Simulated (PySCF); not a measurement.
## Electronic structure of C5H9BClN in real space

```xyz
17

C    -2.1513   -1.5081    0.3850
C    -1.4078   -0.4234    0.2136
B    -0.4199    0.1721    1.3551
N     0.8795    0.3753    0.6903
C     1.8176    0.4789    0.0364
C     2.9886    0.6076   -0.7705
C    -1.5265    0.3255   -1.0786
Cl   -0.2182   -0.1585   -2.2198
H    -2.1040   -2.0814    1.2945
H    -2.8475   -1.8656   -0.3627
H    -0.2244   -0.5840    2.2506
H    -0.7821    1.2492    1.7205
H     2.8679    1.4463   -1.4564
H     3.8628    0.7743   -0.1412
H     3.1249   -0.3055   -1.3504
H    -1.4090    1.4006   -0.9449
H    -2.4577    0.1088   -1.6061
```

Geometry: GFN2-xTB.

The calculation used PBE0/pcSseg-1, SCF density, gas phase, non-relativistic (PySCF).

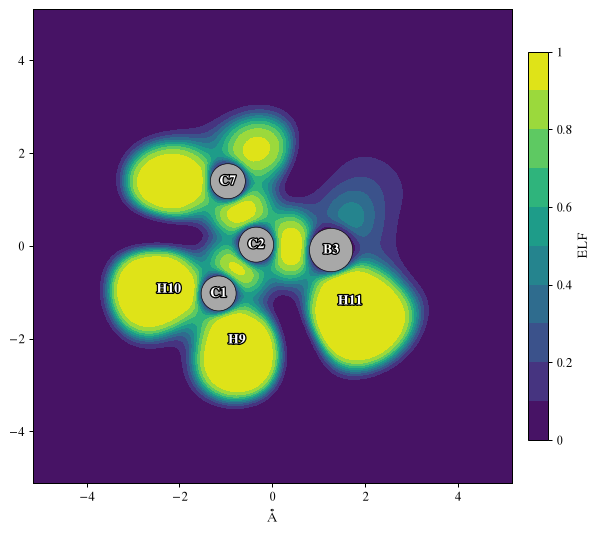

Figure 1. Electron localisation function on the plane of atoms C2, C1 and H10. Grey discs cover the atomic cores.

Q: What do the fields say about this system?

A: The section cuts through C, B and H sites.
C–C (1.33 Å): the ELF peaks at about 0.90 between the atoms: a multiple bond.
C–B (1.62 Å): the ELF peaks at about 1 between the atoms (a covalent bond).
C–H (1.08 Å): the ELF climbs to about 1 towards the hydrogen, as it does in any bond to H (a covalent bond by its length).

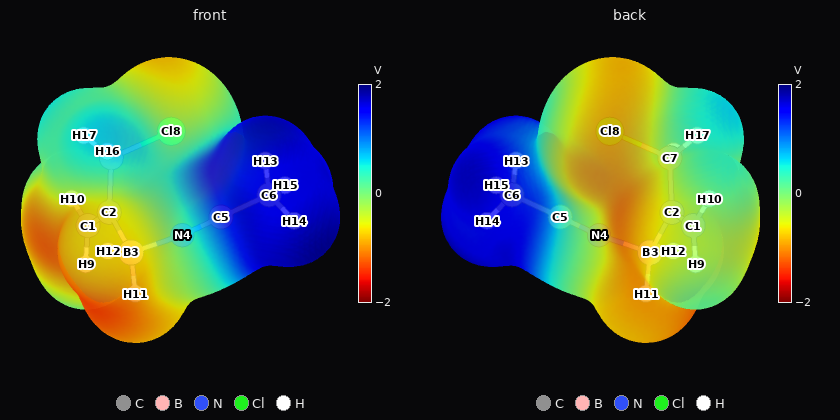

Figure 2. The molecular electrostatic potential painted on the density surface at 0.002 e/bohr³, seen from the front and from behind; the colour scale runs from red (negative) to blue (positive).

Q: Which sites attract a positive test charge, and which a negative one?

A: A positive charge is drawn to the negative regions and a negative charge to the positive ones. The most negative region (about −1.4 V) lies over H12, the most positive (about +1.9 V) over H14. Cl8 shows a σ-hole: about +0.3 V at the tip opposite its bond, against about −0.6 V on its flanks.

Q: How polar is the molecule by this calculation?

A: Its dipole moment is 5.35 D.

Run time: the PBE0/pcSseg-1 NMR shielding run behind this (17 atoms in its input) took 77 s of wall time on one thread of Intel Xeon at 2.7 GHz, with a peak memory of 0.97 GiB. The host was shared with other jobs, which can slow a run.
